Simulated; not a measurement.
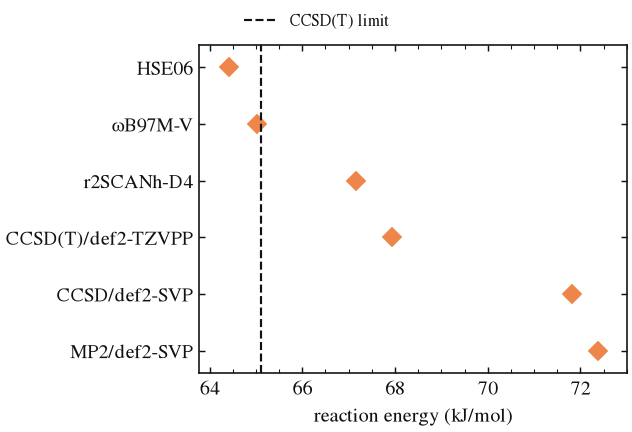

Electronic reaction energy of SiN₃H₇ (N[SiH](N)N) + ScHOClF ([OH][Sc]([F])[Cl]) → SiN₂H₅Cl (N[SiH](N)Cl) + ScNH₃OF ([NH2][Sc]([OH])[F]) (SMILES in brackets) at several levels (functionals in def2-TZVPP unless a basis is named), isolated molecules at PBE0-D4 triple-zeta geometries, minima by their frequencies, no zero-point or thermal terms. The line is frozen-core CCSD(T) at the basis limit (MP2 extrapolated from triple and quadruple zeta, plus CCSD(T) less MP2 in a smaller set). No dispersion term is added to HSE06. The distance of CCSD(T)/def2-TZVPP, CCSD/def2-SVP and MP2/def2-SVP to the limit includes basis error.

> What range do the values span, the line included?

From 64.4 kJ/mol (HSE06) to 72.4 kJ/mol (MP2/def2-SVP).

> Which level comes closest to the line (CCSD(T) limit), and which misses most?

Closest ωB97M-V (65.0 kJ/mol), against 65.1 kJ/mol; farthest MP2/def2-SVP (72.4 kJ/mol).

Known limits of this run: no scalar relativity up to krypton; outer-core shells are correlated without core-valence functions, which makes the correlated values less sure.
